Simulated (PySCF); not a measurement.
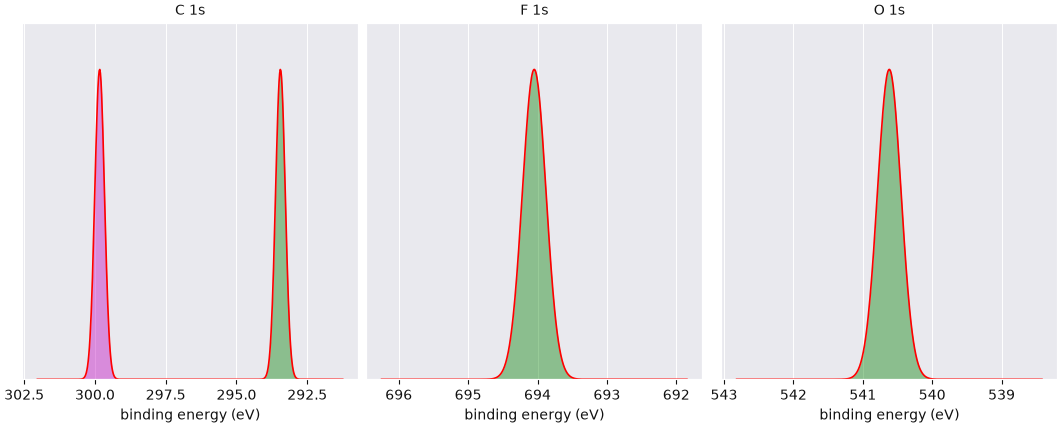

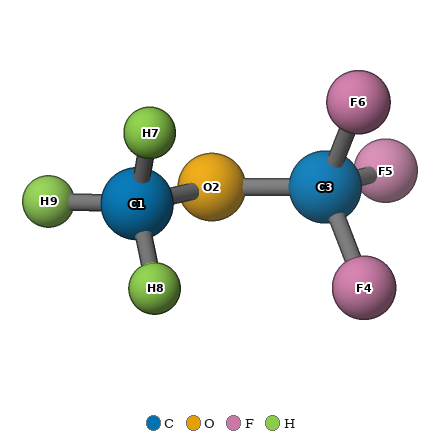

Simulated XPS of C₂H₃F₃O, SMILES COC(F)(F)F. Vertical core-electron binding energies by ΔSCF (SCAN, pcX-2 on the ionised atom, pcseg-1 elsewhere, spin-free X2C; PySCF, at a GFN2-xTB geometry (no frequency check)), gas phase, against the vacuum level. One atom of each kind was ionised; within a panel, areas follow the number of like atoms, each panel is scaled alone, Gaussians of 0.4 eV full width. Only the regions named are shown.

Question: Assign the components.

Answer:
| level | atoms | binding energy (eV) |
| --- | --- | --- |
| C 1s | C3 | 299.8 |
| C 1s | C1 | 293.4 |
| F 1s | F4, F5, F6 | 694.0 |
| O 1s | O2 | 540.6 |

Question: How large is the chemical shift across the C 1s region?

Answer: 6.4 eV, from C1 at 293.4 eV to C3 at 299.8 eV.

Caveats: the tight-binding geometry is rougher than a DFT one and adds to the error.

Cost: the PySCF run behind this (9 atoms in its input) took 19 s (wall time) on one thread (processor not recorded).
